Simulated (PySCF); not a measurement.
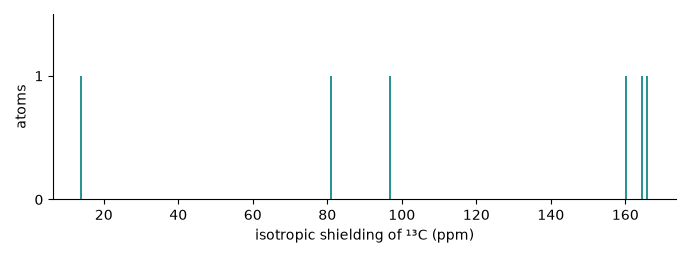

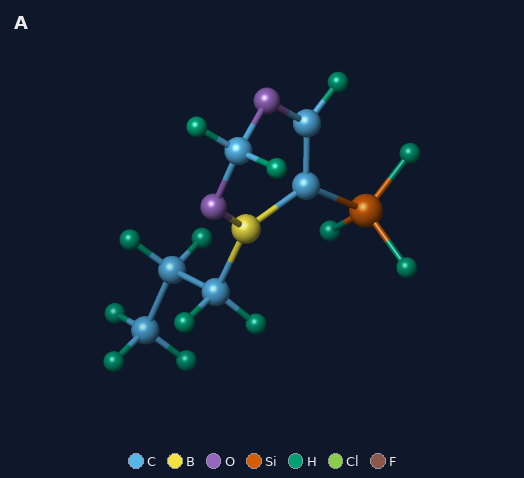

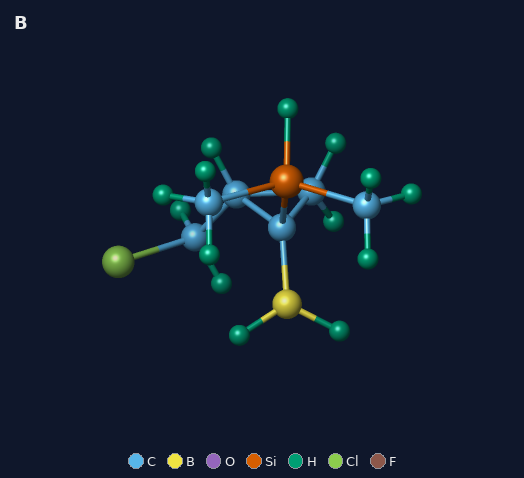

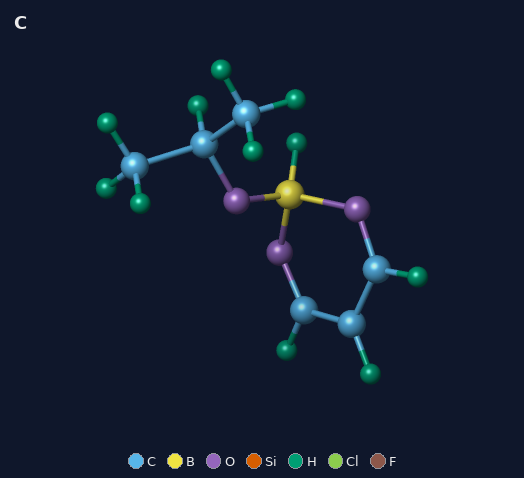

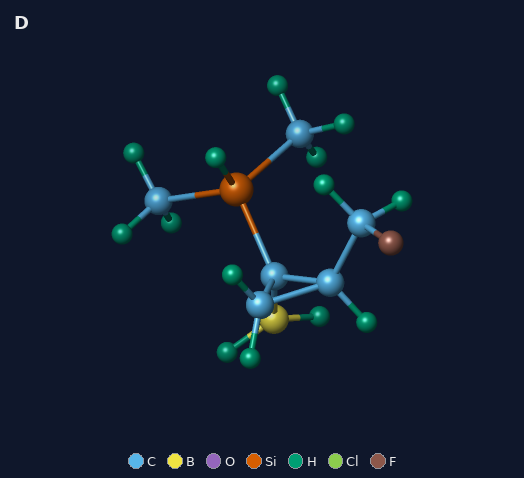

The sticks are computed shieldings of one of the molecules, for one fixed geometry (GFN2-xTB) with near-equal lines merged to their mean. Low shielding means a high chemical shift. Method: GIAO PBE0/pcSseg-1 NMR shielding, non-relativistic, gas phase (PySCF 2.14.0).

Which molecule gives this pattern?

Answer. A, `CCCB1OCOC=C1[SiH3]`. Its 6 C atoms give lines at 14.0, 81.0, 96.8, 160.1, 164.4, 165.9 ppm.

The geometry is semi-empirical. Around B, Si such bond lengths and angles can be off by a tenth of an ångström or more and by several degrees, and values that hang on the shape move with them.

Timing: 4 timed runs behind this (PBE0/pcSseg-1 NMR shielding; inputs of 21 to 23 atoms) took 85 s to 2 min of wall time each, on one thread of Arm Neoverse N1. The hosts were shared with other jobs.
